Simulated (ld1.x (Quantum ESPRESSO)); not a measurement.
# An ultrasoft potential for Re, from input to tests

Task: generate the file, and judge it by its errors in other configurations, its logarithmic derivatives, its ghosts and its cutoff.

Method: ld1.x (Quantum ESPRESSO) 7.5, PBE, scalar-relativistic.

### 1 The atom and the settings

The settings as typed:

- element: rhenium (Re, Z = 75)
- type: ultrasoft
- frozen core: [Kr] 4d10 4f14
- valence charge: 15
- reference configuration: 5s2 5p6 5d5 6s2 6p0
- partial waves: 5s (bound): rcut 1.35, rcutus 1.50 bohr; 6s (bound): rcut 1.35, rcutus 1.50 bohr; 5p (bound): rcut 1.85, rcutus 2.15 bohr; 6p (bound, empty): rcut 1.85, rcutus 2.15 bohr; 5d (bound): rcut 2.25, rcutus 2.45 bohr; 5d channel at 4.5 Ry: rcut 2.25, rcutus 2.45 bohr
- local potential: all-electron potential smoothed inside 2.15 bohr (lloc = -1)
- core correction: a·sin(br)/r model core inside 0.75 bohr
- augmentation charge: built from norm-conserving waves at rcut, not smoothed further

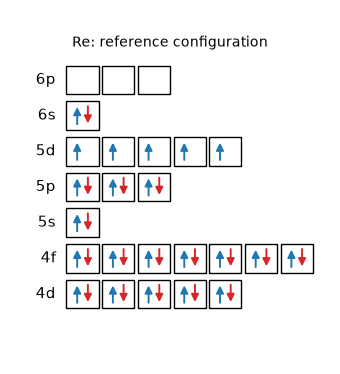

The outer shells as boxes. The arrows follow Hund's rule for the drawing; the calculation itself is spin-unpolarised.

### 2 Generating the potential

Re.in reads:

```
 &input
   title='Re', zed=75., rel=1, dft='PBE', iswitch=3,
   config='[Xe] 4f14 5d5 6s2 6p0',
   nld=3, rlderiv=2.65, eminld=-8.0, emaxld=5.0, deld=0.04
 /
 &inputp
   pseudotype=3, tm=.true., lloc=-1, rcloc=2.15,
   nlcc=.true., rcore=0.75,
   file_pseudopw='Re.UPF', file_wfcaegen='ae.wfc', file_wfcncgen='nc.wfc', file_beta='beta', file_chi='chi', file_wfcusgen='us.wfc'
 /
6
5S  1  0   2.00   0.00  1.35  1.50  0.0
6S  2  0   2.00   0.00  1.35  1.50  0.0
5P  2  1   6.00   0.00  1.85  2.15  0.0
6P  3  1   0.00   0.00  1.85  2.15  0.0
5D  3  2   5.00   0.00  2.25  2.45  0.0
5D  3  2   0.00   4.50  2.25  2.45  0.0
 &test
   configts(1)='5s2 5p6 5d5 6s2 6p0'
 /
```

Run with:

```bash
$ ld1.x < Re.in > Re.out
```

What the program wrote to Re.out (without the banner and most projector matrices):

```text
     Program LD1 v.7.5
     --------------------------- All-electron run ----------------------------

     Re
     scalar relativistic calculation

     atomic number is 75.00
     dft =PBE   lsd =0 sic =0 latt =0  beta=0.20 tr2=1.0E-14
     Exchange-correlation= PBE
                           (   1   4   3   4   0   0   0)
     mesh =1275 r(mesh) = 100.23444 a.u. xmin = -7.00 dx = 0.01250
     1 Ry =  13.60569312 eV, c = 137.03599908

     n l     nl                  e(Ry)          e(Ha)          e(eV)
     1 0     1S 1( 2.00)     -5267.4769     -2633.7385    -71667.6744
     2 0     2S 1( 2.00)      -913.2682      -456.6341    -12425.6473
     2 1     2P 1( 6.00)      -796.8984      -398.4492    -10842.3545
     3 0     3S 1( 2.00)      -211.4388      -105.7194     -2876.7719
     3 1     3P 1( 6.00)      -177.1313       -88.5657     -2409.9947
     4 0     4S 1( 2.00)       -44.1250       -22.0625      -600.3514
     4 1     4P 1( 6.00)       -32.8744       -16.4372      -447.2790
     3 2     3D 1(10.00)      -138.2712       -69.1356     -1881.2760
     5 0     5S 1( 2.00)        -6.2658        -3.1329       -85.2509
     5 1     5P 1( 6.00)        -3.4552        -1.7276       -47.0102
     4 2     4D 1(10.00)       -18.7666        -9.3833      -255.3319
     4 3     4F 1(14.00)        -3.1096        -1.5548       -42.3086
     5 2     5D 1( 5.00)        -0.3944        -0.1972        -5.3666
     6 0     6S 1( 2.00)        -0.4368        -0.2184        -5.9431
     6 1     6P 1( 0.00)        -0.0969        -0.0485        -1.3188

     final scf error:  7.4E-15 reached in  28 iterations

     Etot =  -33384.463864 Ry,  -16692.231932 Ha, -454218.770407 eV

     Ekin =   36900.500848 Ry,   18450.250424 Ha,  502056.890627 eV
     Encl =  -82648.425118 Ry,  -41324.212559 Ha,-1124489.109253 eV
     Eh   =   13024.213036 Ry,    6512.106518 Ha,  177203.445741 eV
     Exc  =    -660.752631 Ry,    -330.376315 Ha,   -8989.997522 eV

     normalization and overlap integrals

     s(1S/1S) =  1.000000  <r> =   0.0180  <r2> =    0.0004  r(max) =   0.0112
     s(2S/2S) =  1.000000  <r> =   0.0762  <r2> =    0.0069  r(max) =   0.0644
     s(2P/2P) =  1.000000  <r> =   0.0683  <r2> =    0.0057  r(max) =   0.0527
     s(3S/3S) =  1.000000  <r> =   0.1974  <r2> =    0.0446  r(max) =   0.1818
     s(3P/3P) =  1.000000  <r> =   0.1979  <r2> =    0.0454  r(max) =   0.1795
     s(4S/4S) =  1.000000  <r> =   0.4405  <r2> =    0.2190  r(max) =   0.4148
     s(4P/4P) =  1.000000  <r> =   0.4686  <r2> =    0.2497  r(max) =   0.4306
     s(3D/3D) =  1.000000  <r> =   0.1792  <r2> =    0.0376  r(max) =   0.1470
     s(5S/5S) =  1.000000  <r> =   1.0356  <r2> =    1.2047  r(max) =   0.9347
     s(5P/5P) =  1.000000  <r> =   1.2080  <r2> =    1.6546  r(max) =   1.0592
     s(4D/4D) =  1.000000  <r> =   0.5000  <r2> =    0.2895  r(max) =   0.4415
     s(4F/4F) =  1.000000  <r> =   0.5805  <r2> =    0.4193  r(max) =   0.4148
     s(5D/5D) =  1.000000  <r> =   1.9322  <r2> =    4.5493  r(max) =   1.4120
     s(6S/6S) =  1.000000  <r> =   3.0715  <r2> =   10.8016  r(max) =   2.5728
     s(6P/6P) =  1.000000  <r> =   4.7579  <r2> =   26.7682  r(max) =   3.6510

     ------------------------ End of All-electron run ------------------------

     --------------------- Generating US pseudopotential ---------------------

      Generating local potential from pseudized AE potential:
      Matching radius rcloc =   2.1500

      Local pseudo, rcloc= 2.133 Estimated cut-off energy=     5.51 Ry

      Computing core charge for nlcc:

       r > 0.76 : true rho core
       r < 0.76 : rho core = a sin(br)/r    a=  59.22  b=   3.49

      Integrated core pseudo-charge :  17.94

      Wfc   5S  rcut= 1.360  Using Troullier-Martins method
      Wfc-us  5S rcutus= 1.503  Estimated cut-off energy=    23.86 Ry

      Wfc   6S  rcut= 1.360  Using Troullier-Martins method
      Wfc-us  6S rcutus= 1.503  Estimated cut-off energy=    46.34 Ry

      Wfc   5P  rcut= 1.836  Using Troullier-Martins method
      Wfc-us  5P rcutus= 2.133  Estimated cut-off energy=    19.21 Ry

      Wfc   6P  rcut= 1.836  Using Troullier-Martins method
      Wfc-us  6P rcutus= 2.133  Estimated cut-off energy=    35.90 Ry

      Wfc   5D  rcut= 2.242  Using Troullier-Martins method
      Wfc-us  5D rcutus= 2.478  Estimated cut-off energy=    19.03 Ry

      Wfc   5D  rcut= 2.242  Using Troullier-Martins method
      Wfc-us  5D rcutus= 2.478  Estimated cut-off energy=    19.78 Ry

     ------------------- End of pseudopotential generation -------------------

     [... the all-electron block is printed once more ...]


     Computing logarithmic derivative in   2.65457

       Warning: n=1, l=0 expected 0 nodes, found 1
       Setting wfc to zero for this iteration
       (This warning will only be printed once per wavefunction)

       Warning: n=2, l=1 expected 0 nodes, found 1
       Setting wfc to zero for this iteration
       (This warning will only be printed once per wavefunction)

     Computing logarithmic derivative in   2.65457
     Computing the partial wave expansion
     R is outside the sphere for l=    0 j= 0.00
     R is outside the sphere for l=    0 j= 0.00
     R is outside the sphere for l=    1 j= 0.00
     R is outside the sphere for l=    1 j= 0.00
     R is outside the sphere for l=    2 j= 0.00
     R is outside the sphere for l=    2 j= 0.00

     ---------------------- Testing the pseudopotential ----------------------

     Re
     scalar relativistic calculation

     atomic number is 75.00   valence charge is 15.00
     dft =PBE   lsd =0 sic =0 latt =0  beta=0.20 tr2=1.0E-14
     mesh =1275 r(mesh) = 100.23444 xmin = -7.00 dx = 0.01250

     n l     nl             e AE (Ry)        e PS (Ry)    De AE-PS (Ry)
     1 0     5S   1( 2.00)       -6.26583       -6.40320        0.13737  !
     2 1     5P   1( 6.00)       -3.45518       -3.58250        0.12732  !
     3 2     5D   1( 5.00)       -0.39444       -0.49272        0.09829  !
     2 0     6S   1( 2.00)       -0.43681       -0.35707       -0.07974  !
     3 1     6P   1( 0.00)       -0.09693       -0.07715       -0.01978  !

     eps = 6.5E-15  iter = 28

     Etot =  -33384.463864 Ry,  -16692.231932 Ha, -454218.770407 eV
     Etotps =  -210.934168 Ry,    -105.467084 Ha,   -2869.905554 eV

     Ekin =      35.913786 Ry,      17.956893 Ha,     488.631958 eV
     Encl =    -293.863259 Ry,    -146.931629 Ha,   -3998.213319 eV
     Ehrt =     125.526620 Ry,      62.763310 Ha,    1707.876667 eV
     Ecxc =     -73.513767 Ry,     -36.756884 Ha,   -1000.205760 eV
     (Ecc =     -51.347069 Ry,     -25.673535 Ha,    -698.612464 eV)
     Epseu=      -4.997548 Ry,      -2.498774 Ha,     -67.995099 eV

     ---------------------- End of pseudopotential test ----------------------
```

Run time: 2.5 s. Hardware: 1 thread of Neoverse-V1, shared host. This counts the later configuration tests of the new file too.

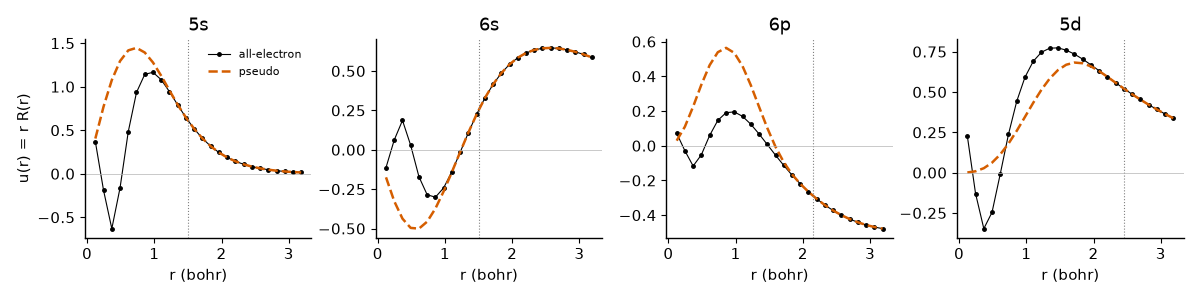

Bound waves of the atom and their pseudo partners (5s, 6s, 6p, 5d), with the matching radii dotted. The curves join 26 sampled radii, too few to resolve the innermost nodes.

[end of part 1 of 2]
